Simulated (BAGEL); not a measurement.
**PBE0/6-31G(d) (density fitting with qzvpp-jkfit, spherical functions) run of MnClO3 (MnO3Cl)**

Aim: the energy change on altering one bond length of MnClO3 (MnO3Cl) at PBE0/6-31G* (density fitting with qzvpp-jkfit, spherical functions), from 2 runs. 

The calculation is run with BAGEL 1.2.2.

8 further runs of the same task are left out: 8 that didn't finish.

### Step 1. The system as given

MnClO3: 5 atoms, total charge 0, spin state singlet. SMILES: `[O]=[Mn](=[O])(=[O])[Cl]`. Geometry: a GFN2-xTB relaxation, a rough one for these elements and not checked as a minimum.

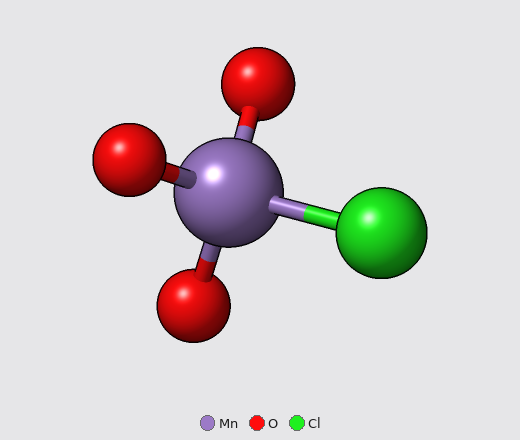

Viewed from a chosen angle; manganese light purple, oxygen red, chlorine green.

### Step 2. A single-point energy at PBE0/6-31G(d) (density fitting with qzvpp-jkfit, spherical functions)

The input, calc.json:

```json
{ "bagel": [

{
  "title": "molecule",
  "basis": "6-31gs.json",
  "df_basis": "qzvpp-jkfit",
  "angstrom": true,
  "geometry": [
    { "atom": "Mn", "xyz": [    0.057330,    0.099170,    0.041410 ] },
    { "atom": "O", "xyz": [    0.042120,    0.039580,    1.512960 ] },
    { "atom": "O", "xyz": [    1.433120,    0.063190,   -0.483210 ] },
    { "atom": "O", "xyz": [   -0.676350,    1.275430,   -0.455950 ] },
    { "atom": "Cl", "xyz": [   -0.856230,   -1.477370,   -0.615210 ] }
  ]
},
{ "title": "ks", "xc_func": "pbe0", "charge": 0 },
{ "title": "print", "file": "orbitals.molden", "orbitals": true }

]}
```

The basis set 6-31G* is read from a file made from the Basis Set Exchange's data (not shown).

Run with:

```sh
$ BAGEL_NUM_THREADS=1 BAGEL calc.json > calc.out
```

The program printed:

```text
* using 1 threads per process

  ===============================================================
  ===============================================================

  *** Geometry ***

  { "atom" : "Mn", "xyz" : [      0.108338,      0.187404,      0.078254 ] },
  { "atom" : "O", "xyz" : [      0.079595,      0.074795,      2.859080 ] },
  { "atom" : "O", "xyz" : [      2.708204,      0.119412,     -0.913135 ] },
  { "atom" : "O", "xyz" : [     -1.278116,      2.410213,     -0.861621 ] },
  { "atom" : "Cl", "xyz" : [     -1.618040,     -2.791825,     -1.162578 ] },

  Number of auxiliary basis functions:      623

  Since a DF basis is specified, we compute 2- and 3-index integrals:
    o Being stored without compression. Storage requirement is 0.044 GB

  Number of basis functions:       94
  Number of electrons      :       66

    * METHOD: MOLECULE                             0.46

  *** Kohn-Sham DFT ***

    * Removing 10910 points whose weight is below 1.00e-10
    * Grid points: 63620

  === Nuclear Repulsion ===
   451.5879748439

       - DIIS with orbital gradients will be used.

  === KS iteration (pbe0 / 6-31gs.json) ===
      0      -1709.06320361          0.19555667           0.42
      1      -1728.11779528          0.19511868           0.38
      2      -1722.28113728          0.23030484           0.38
      3      -1814.04212430          0.14452646           0.39
      4      -1830.82758583          0.09787713           0.39
      5      -1822.76301324          0.12840956           0.38
      6      -1825.80567964          0.11805381           0.37
      7      -1820.58589945          0.13097663           0.38
      8      -1834.26997792          0.06631171           0.38
      9      -1831.42908523          0.10339703           0.38
     10      -1833.57840462          0.07955401           0.38
     11      -1832.63689160          0.08204753           0.39
     12      -1834.68213489          0.05742340           0.38
     13      -1833.22070209          0.06656156           0.37
     14      -1834.24134955          0.07063794           0.38
     15      -1835.58816327          0.03471457           0.38
     16      -1835.86497102          0.02224669           0.38
     17      -1835.93236380          0.01296605           0.38
     18      -1835.98357636          0.01002563           0.39
     19      -1836.02523950          0.00218792           0.38
     20      -1836.02708225          0.00120730           0.39
     21      -1836.02788144          0.00018554           0.38
     22      -1836.02791106          0.00006179           0.38
     23      -1836.02791509          0.00002465           0.38
     24      -1836.02791362          0.00007305           0.39
     25      -1836.02791564          0.00000494           0.39
     26      -1836.02791567          0.00000745           0.38
     27      -1836.02791568          0.00000571           0.39
     28      -1836.02791569          0.00000423           0.39
     29      -1836.02791570          0.00000260           0.38
     30      -1836.02791570          0.00000122           0.38
     31      -1836.02791571          0.00000063           0.38
     32      -1836.02791571          0.00000011           0.38
     33      -1836.02791570          0.00000026           0.38
     34      -1836.02791571          0.00000005           0.37
     35      -1836.02791571          0.00000006           0.37
     36      -1836.02791571          0.00000003           0.37
     37      -1836.02791571          0.00000008           0.37
     38      -1836.02791571          0.00000001           0.37
    * SCF iteration converged.

    * Permanent dipole moment:
           (    0.057412,     0.098768,     0.041012) a.u.

    * METHOD: KS                                  15.16

    * METHOD: PRINT                                0.01

  ===============================================================
```

Run time: 16 s. Hardware: 1 thread of Arm Neoverse V2, shared host; peak memory 0.35 GiB.

### Step 3. The distorted shape

The input, input.json:

```json
{ "bagel": [

{
  "title": "molecule",
  "basis": "6-31gs.json",
  "df_basis": "qzvpp-jkfit",
  "angstrom": true,
  "geometry": [
    { "atom": "Mn", "xyz": [       0.277442,      -0.253720,       0.190623 ] },
    { "atom": "O", "xyz": [       0.262232,      -0.313310,       1.662173 ] },
    { "atom": "O", "xyz": [       1.653232,      -0.289700,      -0.333997 ] },
    { "atom": "O", "xyz": [      -0.676350,       1.275430,      -0.455950 ] },
    { "atom": "Cl", "xyz": [      -0.636118,      -1.830260,      -0.465997 ] }
  ]
},

{ "title": "ks", "xc_func": "pbe0" },

{ "title": "print", "file": "orbitals.molden", "orbitals": true }

]}
```

The basis set 6-31G* is read from a file made from the Basis Set Exchange's data (not shown).

Run with:

```sh
$ BAGEL_NUM_THREADS=1 BAGEL input.json > input.out
```

The program printed:

```text
* using 1 threads per process

  ===============================================================
  ===============================================================

  *** Geometry ***

  { "atom" : "Mn", "xyz" : [      0.524289,     -0.479461,      0.360225 ] },
  { "atom" : "O", "xyz" : [      0.495547,     -0.592070,      3.141052 ] },
  { "atom" : "O", "xyz" : [      3.124156,     -0.547454,     -0.631163 ] },
  { "atom" : "O", "xyz" : [     -1.278116,      2.410213,     -0.861621 ] },
  { "atom" : "Cl", "xyz" : [     -1.202089,     -3.458690,     -0.880607 ] },

  Number of auxiliary basis functions:      623

  Since a DF basis is specified, we compute 2- and 3-index integrals:
    o Being stored without compression. Storage requirement is 0.044 GB

  Number of basis functions:       94
  Number of electrons      :       66

    * METHOD: MOLECULE                             0.46

  *** Kohn-Sham DFT ***

    * Removing 10331 points whose weight is below 1.00e-10
    * Grid points: 64199

  === Nuclear Repulsion ===
   428.4046301193

       - DIIS with orbital gradients will be used.

  === KS iteration (pbe0 / 6-31gs.json) ===
      0      -1698.66850056          0.18111791           0.42
      1      -1714.35561090          0.18067430           0.39
      2      -1709.96931039          0.24512523           0.38
      3      -1798.42234800          0.14161498           0.39
      4      -1818.45831276          0.15027688           0.39
      5      -1825.68012803          0.09158224           0.39
      6      -1832.30164591          0.09470507           0.38
      7      -1813.89510444          0.14717669           0.38
      8      -1832.29590523          0.07488489           0.39
      9      -1828.68104837          0.08937370           0.39
     10      -1833.80753421          0.06982911           0.38
     11      -1828.34091024          0.09631715           0.38
     12      -1827.41487025          0.12144850           0.38
     13      -1827.84655170          0.09823817           0.39
     14      -1830.32276018          0.08488898           0.39
     15      -1824.73480806          0.12415242           0.38
     16      -1828.80336579          0.12333443           0.39
     17      -1829.10969781          0.11020624           0.38
     18      -1826.70205035          0.13314400           0.39
     19      -1825.47287589          0.11314300           0.39
     20      -1815.25571867          0.15037934           0.39
     21      -1834.97456238          0.03322328           0.38
     22      -1831.16046280          0.07830389           0.39
     23      -1834.63851035          0.04622868           0.39
     24      -1834.57803694          0.05664076           0.38
     25      -1833.82404476          0.06738666           0.39
     26      -1833.91845882          0.06827280           0.39
     27      -1830.01347208          0.07707841           0.39
     28      -1835.02226258          0.04412066           0.39
     29      -1833.55278953          0.07659516           0.39
     30      -1833.15656200          0.08118066           0.39
     31      -1835.06311930          0.04931801           0.39
     32      -1833.66765223          0.07206797           0.39
     33      -1834.49605667          0.06167764           0.39
     34      -1835.71217311          0.01908772           0.38
     35      -1835.21672736          0.03826591           0.38
     36      -1835.68891087          0.02295532           0.38
     37      -1835.81736596          0.02021088           0.38
     38      -1835.93080991          0.00811506           0.39
     39      -1835.95606713          0.00363813           0.39
     40      -1835.95998415          0.00267684           0.39
     41      -1835.96505054          0.00027082           0.39
     42      -1835.96508472          0.00016544           0.38
     43      -1835.96510392          0.00007860           0.39
     44      -1835.96510722          0.00009312           0.39
     45      -1835.96511229          0.00004304           0.39
     46      -1835.96510890          0.00010705           0.39
     47      -1835.96511565          0.00004947           0.39
     48      -1835.96511495          0.00004289           0.40
     49      -1835.96511634          0.00002312           0.40
     50      -1835.96511629          0.00002535           0.39
     51      -1835.96511669          0.00001309           0.39
     52      -1835.96511689          0.00000586           0.38
     53      -1835.96511686          0.00001058           0.39
     54      -1835.96511691          0.00000156           0.40
     55      -1835.96511691          0.00000116           0.40
     56      -1835.96511691          0.00000042           0.40
     57      -1835.96511691          0.00000047           0.40
     58      -1835.96511691          0.00000009           0.40
     59      -1835.96511691          0.00000001           0.39
     60      -1835.96511691          0.00000002           0.39
     61      -1835.96511691          0.00000003           0.39
     62      -1835.96511691          0.00000002           0.39
     63      -1835.96511691          0.00000001           0.39
    * SCF iteration converged.

    * Permanent dipole moment:
           (   -0.238881,     0.670742,    -0.158616) a.u.

    * METHOD: KS                                  25.14

    * METHOD: PRINT                                0.01

  ===============================================================
```

Run time: 26 s. Hardware: 1 thread of Arm Neoverse V2, shared host; peak memory 0.35 GiB.

### Step 4. Outcome

At PBE0/6-31G* (density fitting with qzvpp-jkfit, spherical functions):

| quantity | value |
| --- | --- |
| first shape: total energy | -1836.02792 Eh |
| first shape: dipole moment | 0.31 D |
| first shape: HOMO energy | -9.88 eV |
| first shape: LUMO energy | -4.69 eV |
| first shape: HOMO–LUMO gap | 5.20 eV |
| distorted shape: total energy | -1835.96512 Eh |
| distorted shape: dipole moment | 1.85 D |
| distorted shape: HOMO energy | -8.94 eV |
| distorted shape: LUMO energy | -5.75 eV |
| distorted shape: HOMO–LUMO gap | 3.19 eV |
| energy change with the Mn1–O4 bond stretched from 1.473 to 1.915 Å | 1.709 eV |

**Reading.** With the Mn1–O4 bond stretched from 1.473 to 1.915 Å the energy rises by 1.71 eV (165 kJ/mol). The first shape isn't relaxed at this level, so the change isn't measured from a minimum.
